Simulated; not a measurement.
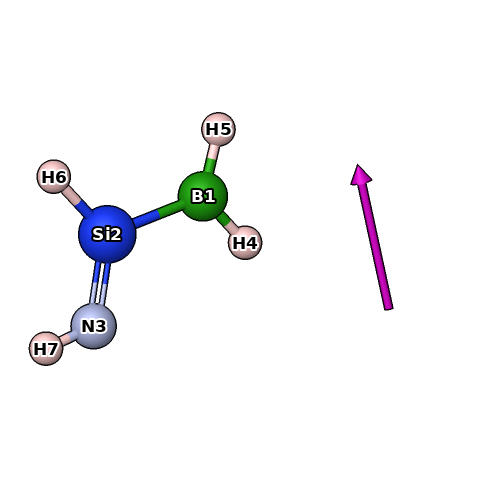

The arrow beside the molecule shows the direction of the dipole moment, from the negative to the positive end (its length means nothing). Computed geometry: PBE0-D4/def2-TZVP optimisation. No frequency run is at hand to confirm it as a minimum. Method: RKS PBE0-D4/def2-TZVP.

### Estimate the dipole moment.

2.13 D; it points from the side of N3, H7 to the side of H5, H6 (the outermost atoms at the two ends).

Time and hardware: the PBE0-D4/def2-TZVP relaxation behind this (7 atoms in its input) took 12 s (wall time) on 2 threads of Arm Neoverse V2. The host was shared, and the program was a development build.
